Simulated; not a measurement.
C2H3ClFN: several calculations on one system

Part 1: Relaxation

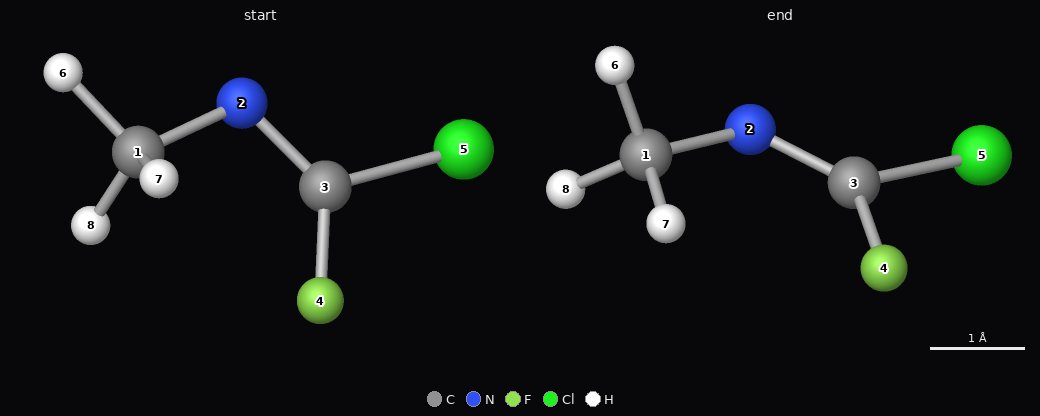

The structure of C₂H₃ClFN before (left) and after (right) a relaxation, at one scale.

Style: ball-and-stick. Shown at a tilt.

The run was meant to prepare an end point of a later path (torsion) calculation, from a guessed geometry; whether the relaxed structure still is that end point isn't judged here.

Computed with RKS PBE/def2-SVP. (no spin polarisation; force threshold 0.015 eV/Å; at most 40 steps)

**What changed between the two?**

The energy falls by 0.371 eV in 23 accepted moves (27 points after the start). Largest force component: 3.6 eV/Å at the start, 0.012 eV/Å at the end. The line search rejected the trial steps at points 11, 14, 17, 24 of the run, counted from 0. The forces were under the threshold at step 8 (counted from 0), but the run went on from there. The largest move after the best rigid fit is that of F4, 0.79 Å. By element the largest moves are F 0.79 Å, H 0.63 Å, N 0.39 Å, Cl 0.18 Å, C 0.16 Å. Near-neighbour distances that change, for instance: C1–H6 1.169 → 1.110 Å, C3–F4 1.294 → 1.351 Å, C1–H7 1.063 → 1.112 Å, C1–N2 1.420 → 1.447 Å. Among the angles between lasting bonds that change: C1–N2–C3 110.3° → 122.0°, H7–C1–H8 113.4° → 108.8°, N2–C3–Cl5 119.3° → 123.6°. Among other motions, groups turn about C1–N2 by about 60°. Cost: 2.4 min on 1 thread of AMD EPYC 7R43 64-Core Processor (Zen 3) (shared host), peak memory 0.16 GiB.

Part 2: Relaxation

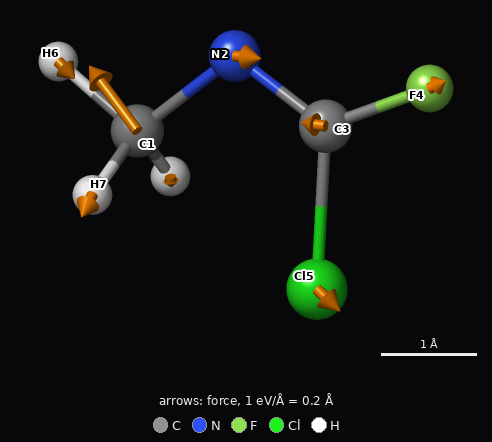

Starting geometry of C2H3ClFN with the computed forces as orange arrows. The picture is a ball-and-stick view, seen at a tilt.

The run was meant to prepare an end point of a later path (torsion) calculation, from a guessed geometry; whether the relaxed structure still is that end point isn't judged here.

Method: RKS PBE/def2-SVP. Settings: no spin polarisation; force threshold 0.015 eV/Å; at most 40 steps.

> What follows when this structure is relaxed?

It isn't relaxed: the largest force vector, on a C atom, is 4.88 eV/Å. The final displacements have little in common with the starting forces (cosine between the two patterns 0.09). After 18 accepted moves (21 points after the start) the energy has fallen by 0.575 eV. Largest force component: 4.3 eV/Å at the start, 0.014 eV/Å at the end. The line search rejected the trial steps at points 9, 12, 19 of the run, counted from 0. The largest move after the best rigid fit is that of the Cl atom, 0.89 Å. By element the largest moves are Cl 0.89 Å, H 0.78 Å, N 0.38 Å, F 0.18 Å, C 0.16 Å. Some distances before and after: C–Cl 2.617 → 3.165 Å, C–H 1.169 → 1.111 Å, C–H 1.063 → 1.111 Å, C–F 1.294 → 1.329 Å. Among the angles between lasting bonds that change: C–N–C 110.3° → 124.4°, N–C–Cl 119.3° → 128.3°, H–C–H 103.4° → 109.0°. Among other motions, groups turn about C–N by about 60°. Cost: 85 s on 1 thread of AMD EPYC 7R43 64-Core Processor (Zen 3), with other jobs on the host, peak memory 0.16 GiB.

Part 3: Path

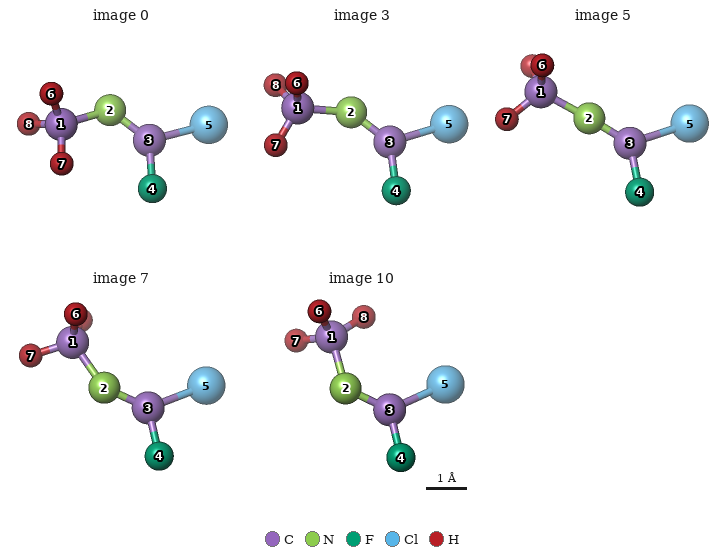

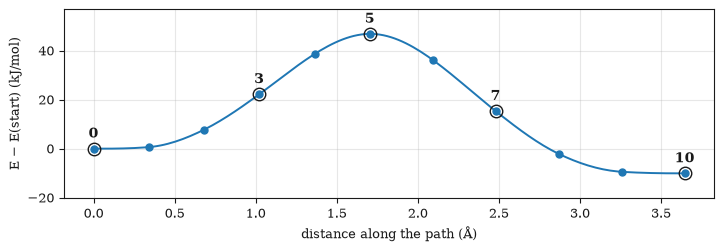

A nudged-elastic-band calculation for C2H3ClFN. Images are numbered from 0 (start) to 10 (end). Style: ball-and-stick. Shown at a tilt.

All numbers below come from RKS PBE/def2-SVP. Run with 9 movable images; climbing image; force threshold 0.03 eV/Å; iteration limit 32; starting path by image-dependent pair potential.

> What happens along the path, and what is the barrier?

The highest point, image 5, lies 46.8 kJ/mol above the start and 56.9 kJ/mol above the end; the end is at −10.1 kJ/mol relative to the start. The motion is an in-plane inversion: the angle C1–N2–C3 opens from 122° to 177° on the way and closes on the other side (124° at the end). No bond forms or breaks between the ends. Bond angles that change up to the highest image, for instance: C1–N2–C3 122.0° → 177.0°, F4–C3–Cl5 110.2° → 106.1°. The band converged in 18 iterations. The largest component of the band force went from 2 to 0.028 eV/Å. The climbing image converged on the top of the path. Its vibrational analysis gives one imaginary mode (234i cm⁻¹), as a transition state must have.

Cost: 9.9 min on 1 thread of AMD EPYC 7R43 64-Core Processor (Zen 3), on a shared host, peak memory 0.14 GiB.
